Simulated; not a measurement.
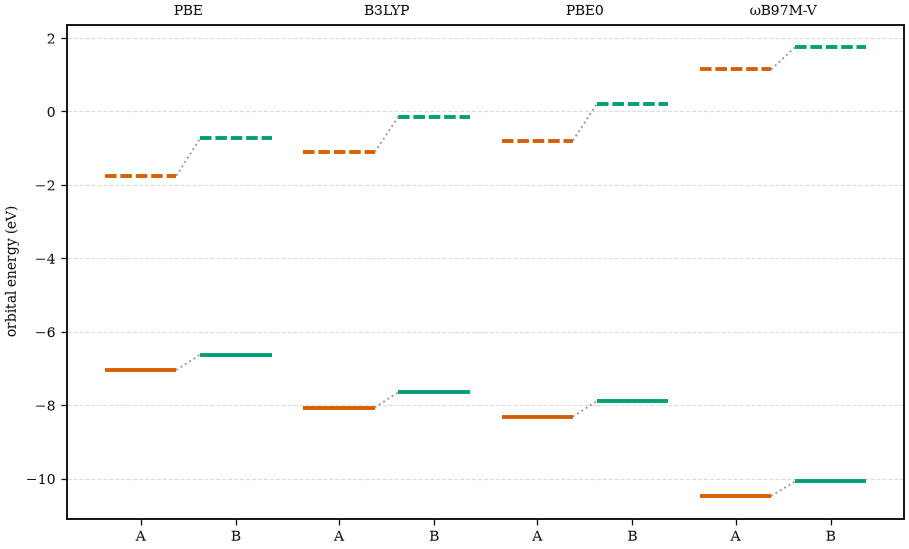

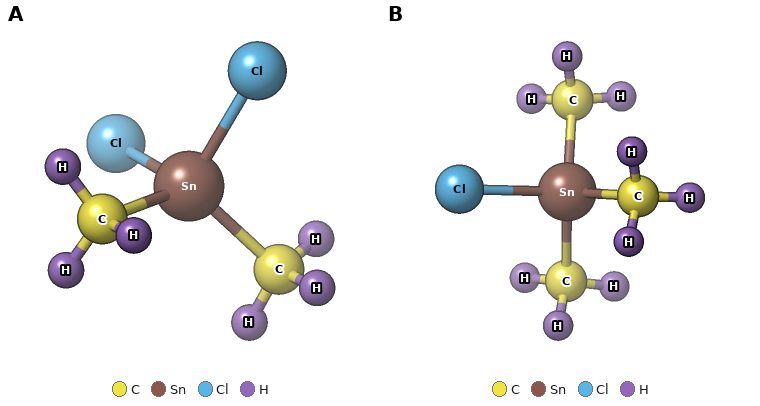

One change: A, C₂H₆Cl₂Sn (SMILES [CH3][Sn]([CH3])([Cl])[Cl]), becomes B, C₃H₉ClSn (SMILES [CH3][Sn]([CH3])([CH3])[Cl]). Cl on Sn is replaced by CH₃. HOMO (solid) and LUMO (dashed) computed in def2-TZVPP at PBE0-D4/def2-TZVP geometries, both minima by their frequencies, gas phase. Empty levels above zero depend strongly on the basis.

> What does the change do to HOMO and LUMO?

PBE: the HOMO rises by 0.42 eV, the LUMO rises by 1.02 eV, and the separation goes from 5.29 to 5.89 eV. B3LYP: the HOMO rises by 0.42 eV, the LUMO rises by 0.97 eV, and the separation goes from 6.96 to 7.51 eV. PBE0: the HOMO rises by 0.43 eV, the LUMO rises by 0.99 eV, and the separation goes from 7.52 to 8.09 eV. ωB97M-V: the HOMO rises by 0.40 eV, the LUMO rises by 0.60 eV, and the separation goes from 11.62 to 11.83 eV.

> Do the functionals agree on the effect?

They agree on the direction for both levels; the HOMO shift lies between 0.40 and 0.43 eV and the LUMO shift between 0.60 and 1.02 eV, while the separations themselves differ by up to 6.3 eV between functionals.

Caveats: core potentials past krypton; spin-orbit coupling is left out, and with Sn it can shift these values.
